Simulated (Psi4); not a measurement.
## Geometry relaxation, with input and output: AlH

- system: AlH, SMILES [AlH]
- method: BLYP/def2-SVP, RKS (Psi4 1.11)

The geometry comes from this level: GFN2-xTB.

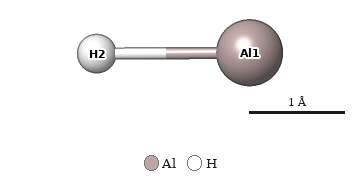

The input geometry (ball-and-stick view, seen on its broad side; atoms are numbered from 1 in the order of the input). Sticks mark near contacts. Bond lengths as drawn: Al–H 1.61 Å.

### The input (run.py)
```python
import numpy as np
from ase.calculators.psi4 import Psi4
from ase import Atoms
from ase.optimize import BFGS

a = Atoms(['Al', 'H'], positions=[
    [0.000000, 0.000000, 0.000000],
    [0.000000, 0.000000, 1.613470],
])
calc = Psi4(atoms=a, method='blyp', basis='def2-SVP', memory='1600MB', num_threads=1, charge=0, multiplicity=1, label='psi4-calc')
a.calc = calc

opt = BFGS(a)
done = opt.run(fmax=0.01, steps=60)
print('converged:', done)
for s, p in zip(a.symbols, a.positions):
    print(f'{s:2s} {p[0]:12.6f} {p[1]:12.6f} {p[2]:12.6f}')
```

Launched with:
```bash
python run.py
```

### The program's output
```
gradient() will perform analytic gradient computation.

   => Loading Basis Set <=

    Name: DEF2-SVP
    Role: ORBITAL
    Keyword: BASIS

         ---------------------------------------------------------
                                   SCF
                              RKS Reference
                        1 Threads,   1525 MiB Core
         ---------------------------------------------------------

  ==> Geometry <==

    Molecular point group: c1
    Full point group: C_inf_v

    Geometry (in Angstrom), charge = 0, multiplicity = 1:

       Center              X                  Y                   Z               Mass
    ------------   -----------------  -----------------  -----------------  -----------------
         AL           0.000000000000    -0.000000000000    -0.060519049033    26.981538530000
         H           -0.000000000000     0.000000000000     1.620218789047     1.007825032230

  Running in c1 symmetry.

  Rotational constants: A = ************  B =      6.14239  C =      6.14239 [cm^-1]
  Rotational constants: A = ************  B = 184144.35784  C = 184144.35784 [MHz]
  Nuclear repulsion =    4.093026040615627

  Charge       = 0
  Multiplicity = 1
  Electrons    = 14
  Nalpha       = 7
  Nbeta        = 7

  ==> Algorithm <==

  SCF Algorithm Type is DF.
  DIIS enabled.
  MOM disabled.
  Fractional occupation disabled.
  Guess Type is SAD.
  Energy threshold   = 1.00e-08
  Density threshold  = 1.00e-08
  Integral threshold = 1.00e-12

  ==> Primary Basis <==

  Basis Set: DEF2-SVP
    Blend: DEF2-SVP
    Number of shells: 11
    Number of basis functions: 23
    Number of Cartesian functions: 24
    Spherical Harmonics?: true
    Max angular momentum: 2

  ==> DFT Potential <==

   => LibXC <=

    Version 7.1.2

   => Composite Functional: BLYP <=

    BLYP GGA Exchange-Correlation Functional

    Deriv               =              1
    GGA                 =           TRUE
    Meta                =          FALSE

    Exchange Hybrid     =          FALSE
    MP2 Hybrid          =          FALSE

   => Exchange Functionals <=

    1.0000     XC_GGA_X_B88

   => Correlation Functionals <=

    1.0000     XC_GGA_C_LYP

   => LibXC Density Thresholds  <==

    XC_GGA_C_LYP:  1.00E-14
    XC_GGA_X_B88:  1.00E-15

   => Molecular Quadrature <=

    Radial Scheme          =       TREUTLER
    Pruning Scheme         =           NONE
    Nuclear Scheme         =       TREUTLER

    Blocking Scheme        =         OCTREE
    BS radius alpha        =              1
    Pruning alpha          =              1
    Radial Points          =             75
    Spherical Points       =            302
    Total Points           =          43426
    Total Blocks           =            388
    Max Points             =            256
    Max Functions          =             23
    Weights Tolerance      =       1.00E-15

   => Loading Basis Set <=

    Name: (DEF2-SVP AUX)
    Role: JKFIT
    Keyword: DF_BASIS_SCF

  ==> Integral Setup <==

  DFHelper Memory: AOs need 0.001 GiB; user supplied 1.090 GiB.
  SCF_SUBTYPE=INCORE selected. In-core MEM_DF algorithm will be used.
  Using in-core AOs.

  ==> MemDFJK: Density-Fitted J/K Matrices <==

    J tasked:                   Yes
    K tasked:                    No
    wK tasked:                   No
    Memory [MiB]:              1116
    Algorithm:                 Core
    Schwarz Cutoff:           1E-12
    Mask sparsity (%):       0.0000
    Fitting Condition:        1E-10

   => Auxiliary Basis Set <=

  Basis Set: (DEF2-SVP AUX)
    Blend: DEF2-UNIVERSAL-JKFIT
    Number of shells: 44
    Number of basis functions: 146
    Number of Cartesian functions: 175
    Spherical Harmonics?: true
    Max angular momentum: 4

  Cached 100.0% of DFT collocation blocks in 0.027 [GiB].

  Minimum eigenvalue in the overlap matrix is 6.2418794956E-02.
  Reciprocal condition number of the overlap matrix is 2.0358804250E-02.
    Using symmetric orthogonalization.

  ==> Pre-Iterations <==

  SCF Guess: Superposition of Atomic Densities via on-the-fly atomic UHF (no occupation information).

   -------------------------
    Irrep   Nso     Nmo
   -------------------------
     A         23      23
   -------------------------
    Total      23      23
   -------------------------

  ==> Iterations <==

                           Total Energy        Delta E     RMS |[F,P]|

   @DF-RKS iter SAD:  -242.57939546013168   -2.42579e+02   0.00000e+00
   @DF-RKS iter   1:  -242.86519782356089   -2.85802e-01   7.35680e-03 ADIIS/DIIS
   @DF-RKS iter   2:  -242.87903499652344   -1.38372e-02   5.13759e-03 ADIIS/DIIS
   @DF-RKS iter   3:  -242.89715958986582   -1.81246e-02   9.79677e-04 ADIIS/DIIS
   @DF-RKS iter   4:  -242.89790653387479   -7.46944e-04   1.09092e-04 ADIIS/DIIS
   @DF-RKS iter   5:  -242.89791270574605   -6.17187e-06   1.75494e-05 DIIS
   @DF-RKS iter   6:  -242.89791292816915   -2.22423e-07   8.40519e-07 DIIS
   @DF-RKS iter   7:  -242.89791292883979   -6.70639e-10   9.01790e-08 DIIS
   @DF-RKS iter   8:  -242.89791292884485   -5.05906e-12   7.75948e-09 DIIS
  Energy and wave function converged.

  ==> Post-Iterations <==

   Electrons on quadrature grid:
      Ntotal   =   14.0000000319 ; deviation = 3.185e-08

    Orbital Energies [Eh]
    ---------------------

    Doubly Occupied:

       1A    -55.445186     2A     -3.938242     3A     -2.554498
       4A     -2.554498     5A     -2.545261     6A     -0.316655
       7A     -0.173410

    Virtual:

       8A     -0.086933     9A     -0.086933    10A      0.049795
      11A      0.085469    12A      0.270318    13A      0.287310
      14A      0.287310    15A      0.392084    16A      0.392084
      17A      0.397477    18A      0.397477    19A      0.473049
      20A      0.688166    21A      1.491300    22A      1.491300
      23A      1.917219

    Final Occupation by Irrep:
              A
    DOCC [     7 ]
    NA   [     7 ]
    NB   [     7 ]

  @DF-RKS Final Energy:  -242.89791292884485

   => Energetics <=

    Nuclear Repulsion Energy =              4.0930260406156274
    One-Electron Energy =                -345.3929194026796949
    Two-Electron Energy =                 117.3393186286755991
    DFT Exchange-Correlation Energy =     -18.9373381954563946
    Empirical Dispersion Energy =           0.0000000000000000
    VV10 Nonlocal Energy =                  0.0000000000000000
    Total Energy =                       -242.8979129288448462

Computation Completed

Properties will be evaluated at   0.000000,   0.000000,   0.000000 [a0]

Properties computed using the SCF density matrix

 Multipole Moments:

 ------------------------------------------------------------------------------------
     Multipole            Electronic (a.u.)      Nuclear  (a.u.)        Total (a.u.)
 ------------------------------------------------------------------------------------

 L = 1.  Multiply by 2.5417464519 to convert [e a0] to [Debye]
 Dipole X            :          0.0000000           -0.0000000            0.0000000
 Dipole Y            :         -0.0000000            0.0000000           -0.0000000
 Dipole Z            :         -1.6118549            1.5750322           -0.0368226
 Magnitude           :                                                    0.0368226

 ------------------------------------------------------------------------------------

	total time  =          0 seconds =       0.00 minutes

         ------------------------------------------------------------
                                   SCF GRAD
         ------------------------------------------------------------

  ==> Geometry <==

    Molecular point group: c1
    Full point group: C_inf_v

    Geometry (in Angstrom), charge = 0, multiplicity = 1:

       Center              X                  Y                   Z               Mass
    ------------   -----------------  -----------------  -----------------  -----------------
         AL           0.000000000000    -0.000000000000    -0.060519049033    26.981538530000
         H           -0.000000000000     0.000000000000     1.620218789047     1.007825032230

  Nuclear repulsion =    4.093026040615627

  ==> Basis Set <==

  Basis Set: DEF2-SVP
    Blend: DEF2-SVP
    Number of shells: 11
    Number of basis functions: 23
    Number of Cartesian functions: 24
    Spherical Harmonics?: true
    Max angular momentum: 2

  ==> DFJKGrad: Density-Fitted SCF Gradients <==

    Gradient:                    1
    J tasked:                  Yes
    K tasked:                   No
    wK tasked:                  No
    Integrals threads:           1
    Memory [MiB]:             1144
    Schwarz Cutoff:          1E-12
    Fitting Condition:       1E-10

   => Auxiliary Basis Set <=

  Basis Set: (DEF2-SVP AUX)
    Blend: DEF2-UNIVERSAL-JKFIT
    Number of shells: 44
    Number of basis functions: 146
    Number of Cartesian functions: 175
    Spherical Harmonics?: true
    Max angular momentum: 4

  ==> DFT Potential <==

   => LibXC <=

    Version 7.1.2

   => Composite Functional: BLYP <=

    BLYP GGA Exchange-Correlation Functional

    Deriv               =              1
    GGA                 =           TRUE
    Meta                =          FALSE

    Exchange Hybrid     =          FALSE
    MP2 Hybrid          =          FALSE

   => Exchange Functionals <=

    1.0000     XC_GGA_X_B88

   => Correlation Functionals <=

    1.0000     XC_GGA_C_LYP

   => LibXC Density Thresholds  <==

    XC_GGA_C_LYP:  1.00E-14
    XC_GGA_X_B88:  1.00E-15

   => Molecular Quadrature <=

    Radial Scheme          =       TREUTLER
    Pruning Scheme         =           NONE
    Nuclear Scheme         =       TREUTLER

    Blocking Scheme        =         OCTREE
    BS radius alpha        =              1
    Pruning alpha          =              1
    Radial Points          =             75
    Spherical Points       =            302
    Total Points           =          43426
    Total Blocks           =            388
    Max Points             =            256
    Max Functions          =             23
    Weights Tolerance      =       1.00E-15

  -Total Gradient:
     Atom            X                  Y                   Z
    ------   -----------------  -----------------  -----------------
       1       -0.000000000000     0.000000000000     0.000097982191
       2       -0.000000000000     0.000000000000    -0.000097946035

	total time  =          0 seconds =       0.00 minutes
```

### Trajectory as extended XYZ (Å, eV, eV/Å), 4 frames, from step=0 to step=3
```
2
Properties=species:S:1:pos:R:3:forces:R:3 step=0 energy=-6609.56615
Al    0.0000    0.0000    0.0000    0.0000   0.0000  -0.7035
H     0.0000    0.0000    1.6135    0.0000   0.0000   0.7033
2
Properties=species:S:1:pos:R:3:forces:R:3 step=1 energy=-6609.57796
Al    0.0000    0.0000   -0.0007    0.0000   0.0000  -0.4748
H     0.0000    0.0000    1.6328    0.0000   0.0000   0.4747
2
Properties=species:S:1:pos:R:3:forces:R:3 step=2 energy=-6609.58876
Al    0.0000    0.0000   -0.0022    0.0000   0.0000  -0.0549
H     0.0000    0.0000    1.6731    0.0000   0.0000   0.0549
2
Properties=species:S:1:pos:R:3:forces:R:3 step=3 energy=-6609.58893
Al    0.0000    0.0000   -0.0024    0.0000   0.0000  -0.0050
H     0.0000    0.0000    1.6783    0.0000   0.0000   0.0050
```

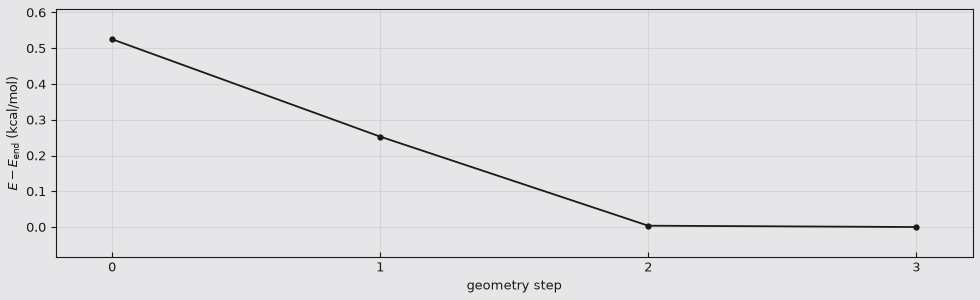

Progress of the relaxation, step by step (steps are counted from 0).

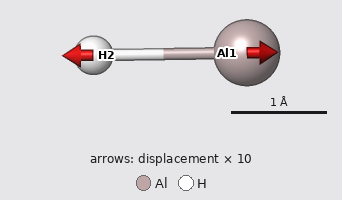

The starting structure with the displacements as red arrows, magnified 10 times (ball-and-stick view, seen at an oblique angle). The two geometries are laid on each other by the best rigid fit. Over 3 geometry steps the energy falls by 0.53 kcal/mol. The largest force component goes from 0.7 to 0.005 eV/Å. The largest moves after the best rigid fit, 0.034 Å, are those of Al1 and H2. Largest moves by element: Al 0.034 Å, H 0.034 Å. Among the contacts that change: Al1–H2 1.613 → 1.681 Å. (Atoms are counted from 1 in the order of the input.)

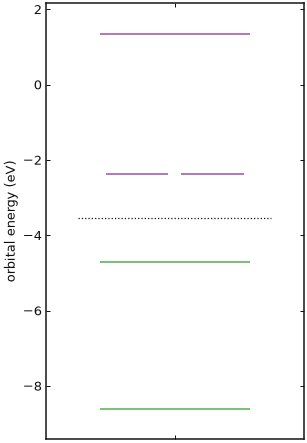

Orbital energies near the frontier; the dotted line parts filled from empty levels, and levels within 0.02 eV of each other stand side by side. Highest filled −4.72 eV, lowest empty −2.37 eV, 2.35 eV apart.

### Results in brief

```json
{"quantity": "outcome", "value": "converged"}
{"quantity": "total energy", "value": "−242.897913 hartree"}
{"quantity": "basis functions", "value": "23"}
{"quantity": "HOMO", "value": "−4.72 eV"}
{"quantity": "LUMO", "value": "−2.37 eV"}
{"quantity": "dipole moment", "value": "0.09 D"}
{"quantity": "hardware", "value": "1 thread of Intel Xeon (Emerald Rapids), 16 GiB of memory available, shared host"}
{"quantity": "wall time", "value": "4.5 s"}
{"quantity": "peak memory", "value": "0.26 GiB"}
```
